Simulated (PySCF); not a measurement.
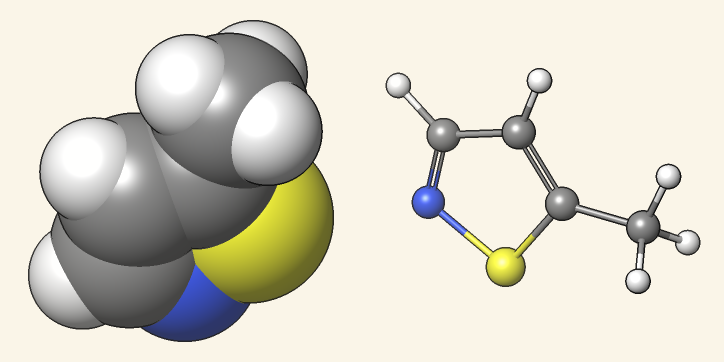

Both panels show the same species. Colours: carbon grey, nitrogen blue, sulfur yellow, hydrogen white.

Count the atoms of each element.

Answer. C₄H₅NS, 11 atoms: 4 carbon, 5 hydrogen, 1 nitrogen and 1 sulfur.

Give a SMILES string for it.

Answer. Cc1ccns1

Does it have rings?

Answer. Independent rings (smallest set): 1 of 5 members, 1 of them aromatic.

Count the bonded pairs by element.

Answer. 5 C–H, 3 C–C, 1 C–N, 1 N–S, 1 C–S.

The parts below concern this one geometry. Atoms keep their numbers from picture to picture. The computed structure is the end point of a PBE0-D3(BJ)/def2-SVP optimisation. No frequency run is at hand to confirm it as a minimum.

### Shape

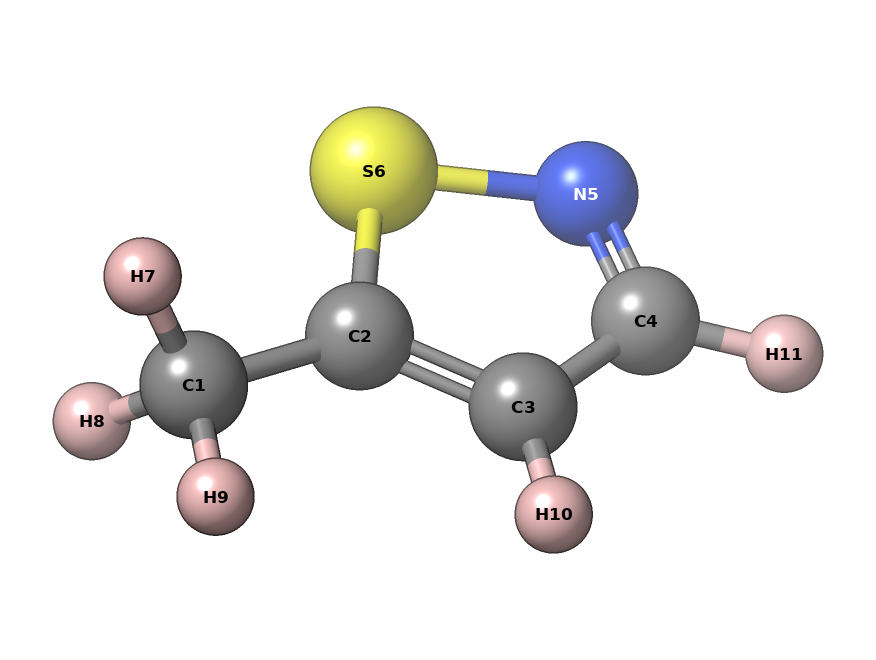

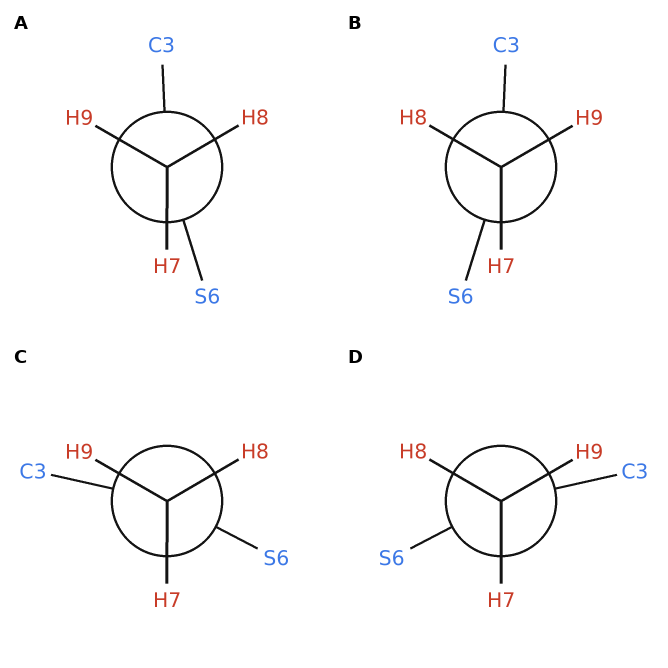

Depth is shown by fading: the farther an atom, the more it takes the colour of the background. Bonds that would overlap in a projection are set slightly apart. No frequency run is at hand to confirm it as a minimum.

Which Newman projection shows the view along C1–C2, with C1 in front?

Answer. C. The torsion angle H7–C1–C2–S6 is −62°, synclinal (gauche).

### Quadrupole coupling

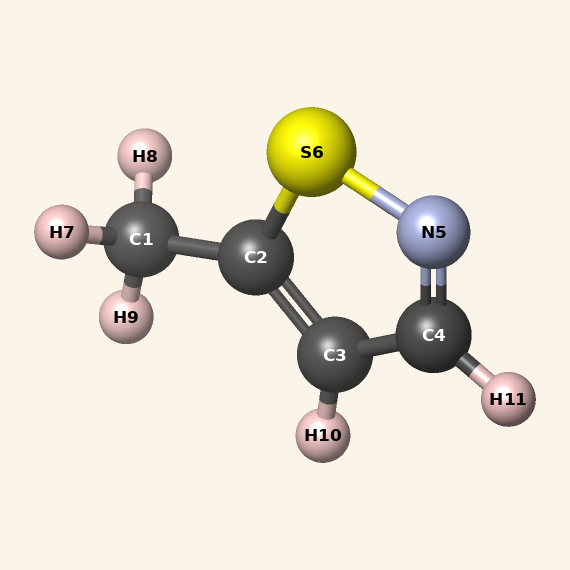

No frequency run is at hand to confirm it as a minimum. Electric field gradients from the ground-state density, PBE0/pcSseg-0 (PySCF 2.14.0), non-relativistic apart from any core potentials.

Give the largest field-gradient component, the quadrupole coupling constant and the asymmetry for 14N at N5 (Q = 20.44 mb), 33S at S6 (Q = −67.81 mb), 2H at H7 (Q = 2.86 mb), 2H at H8 (Q = 2.86 mb).

```csv
atom,V_zz (a.u.),e²qQ/h (MHz),η
N5,−0.998,−4.79,0.57
S6,2.157,−34.4,0.64
H7,0.293,0.197,0.05
H8,0.293,0.197,0.05
```

### Bond orders

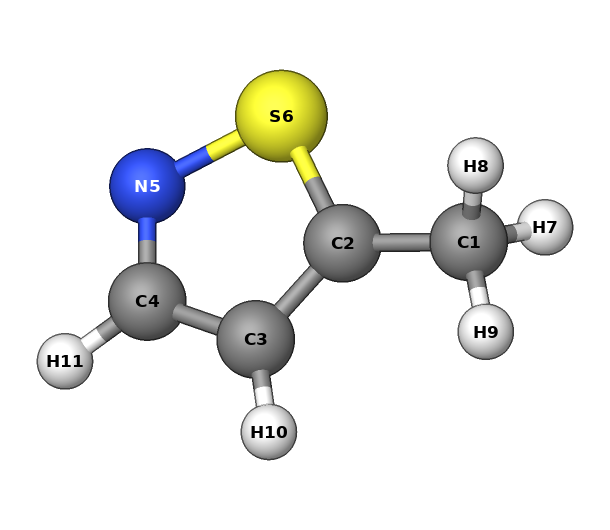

Every bond is drawn as one stick. No frequency run is at hand to confirm it as a minimum. Computed with PBE0/cc-pVTZ (PySCF 2.14.0).

Which bond has the highest Mayer bond order?

Answer. C4–N5, 1.68, at a length of 1.311 Å.

List the Mayer bond orders of C1–C2, C1–H7, C1–H8, C1–H9, C2–C3, C2–S6, C3–C4, C3–H10, C4–N5, C4–H11, N5–S6. Atoms whose distances differ by more than 0.02 Å in this geometry are listed apart.

| bond | Mayer order | length (Å) |
| --- | --- | --- |
| C1–C2 | 0.97 | 1.491 |
| C1–H7 | 0.96 | 1.101 |
| C1–H8 | 0.96 | 1.101 |
| C1–H9 | 0.97 | 1.098 |
| C2–C3 | 1.54 | 1.375 |
| C2–S6 | 1.22 | 1.722 |
| C3–C4 | 1.26 | 1.423 |
| C3–H10 | 0.94 | 1.091 |
| C4–N5 | 1.68 | 1.311 |
| C4–H11 | 0.96 | 1.095 |
| N5–S6 | 1.27 | 1.658 |

### Electronic properties

No frequency run is at hand to confirm it as a minimum. Method: PBE0/pcSseg-0, gas phase (PySCF 2.14.0).

Computed properties:

- dipole moment: 3.58 D
- HOMO energy (Kohn–Sham orbital): −7.83 eV
- LUMO energy (Kohn–Sham orbital): −0.94 eV
- HOMO–LUMO gap: 6.89 eV

### NMR shielding

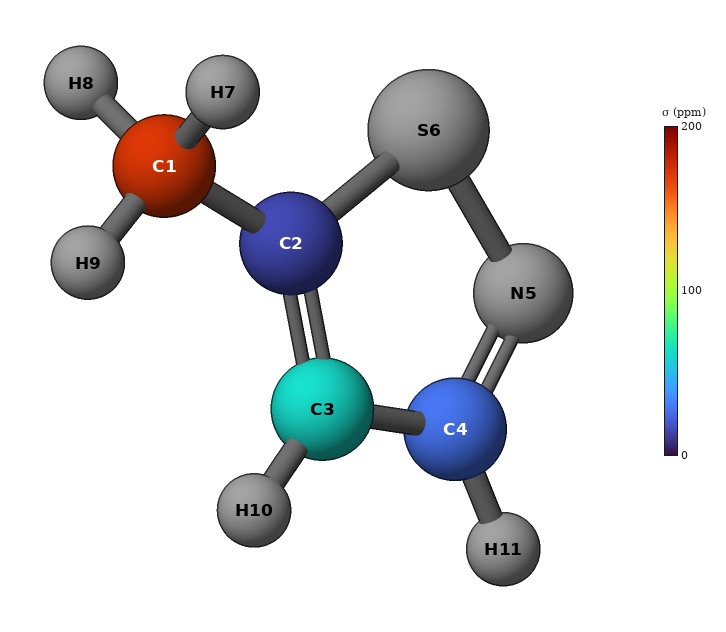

Atoms are coloured by their isotropic NMR shieldings (C only, the others grey). No frequency run is at hand to confirm it as a minimum. Properties computed with GIAO PBE0/cc-pVTZ NMR shielding, non-relativistic, gas phase (PySCF 2.14.0).

Which C atom is the most shielded (lowest chemical shift)?

Answer. C1 (172.6 ppm).

Which C atom is the least shielded (highest chemical shift)?

Answer. C2 (15.3 ppm).

How wide is the range of C shifts?

Answer. 157.3 ppm.

Give the isotropic NMR shieldings of the C atoms atom by atom.

```json
{"atom": "C1", "σ (ppm)": "172.6"}
{"atom": "C2", "σ (ppm)": "15.3"}
{"atom": "C3", "σ (ppm)": "61.3"}
{"atom": "C4", "σ (ppm)": "27.8"}
```

Wall-clock times with 11 atoms in the input: PBE0/pcSseg-0 NMR shielding, 7.6 s; PBE0/cc-pVTZ NMR shielding, 46 s; PBE0-D3(BJ)/def2-SVP geometry optimisation, 60 s. They ran on one thread of Arm Neoverse N1. The times give a sense of scale, and aren't a controlled comparison. The hosts were shared, so the times are rough.
